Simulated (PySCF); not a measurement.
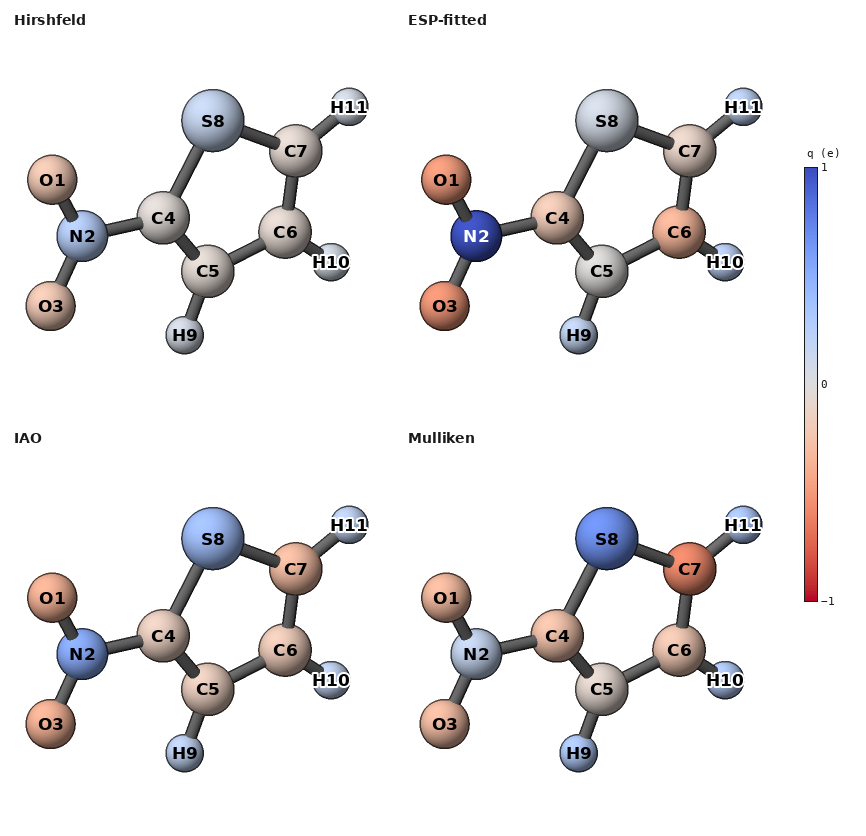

Atomic charges of one calculation by 4 schemes, on one colour scale. The geometry was computed by an optimisation with PBE0-D3(BJ)/def2-SVP. No frequency run is at hand to confirm it as a minimum. Level of theory: PBE0/pcSseg-0 (PySCF 2.14.0).

**On which atom do the schemes disagree most?**

On N2 (from 0.16 to 0.96 e).

List the charges (e), one line for each set of equivalent atoms.

| atom | Hirshfeld | ESP-fitted | IAO | Mulliken |
| --- | --- | --- | --- | --- |
| O1 | −0.21 | −0.48 | −0.35 | −0.30 |
| N2 | 0.25 | 0.96 | 0.50 | 0.16 |
| O3 | −0.20 | −0.50 | −0.34 | −0.29 |
| C4 | −0.03 | −0.19 | −0.14 | −0.25 |
| C5 | −0.05 | −0.01 | −0.14 | −0.07 |
| C6 | −0.06 | −0.33 | −0.17 | −0.21 |
| C7 | −0.06 | −0.10 | −0.28 | −0.57 |
| S8 | 0.16 | 0.06 | 0.37 | 0.65 |
| H9 | 0.07 | 0.17 | 0.19 | 0.29 |
| H10 | 0.06 | 0.22 | 0.18 | 0.27 |
| H11 | 0.07 | 0.20 | 0.19 | 0.30 |

Cost: the PBE0/pcSseg-0 NMR shielding run behind this (11 atoms in its input) took 11 s of wall time on one thread of Intel Xeon Platinum 8259CL, with a peak memory of 0.49 GiB. The host was shared with other jobs, which can slow a run.
